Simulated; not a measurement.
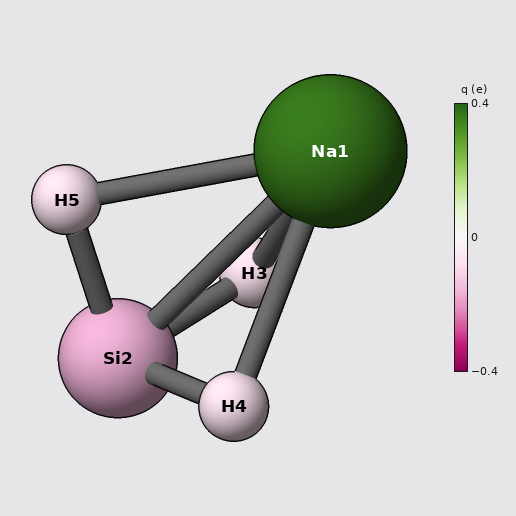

Atoms are coloured by their Mulliken charges. The geometry was computed by an optimisation with PBE-D4/def2-SVP. No frequency run is at hand to confirm it as a minimum. Properties computed with RKS PBE-D4/def2-SVP.

Give the Mulliken charges atom by atom.

```csv
atom,value (e)
Na1,0.36
Si2,−0.16
H3,−0.07
H4,−0.07
H5,−0.07
```

Mulliken values depend strongly on the basis set and can even reverse the polarity of a bond.

Run time: the run behind this (5 atoms in its input) took 14 s of wall time on 2 threads of Arm Neoverse V1. The host was shared, and the program was a development build.
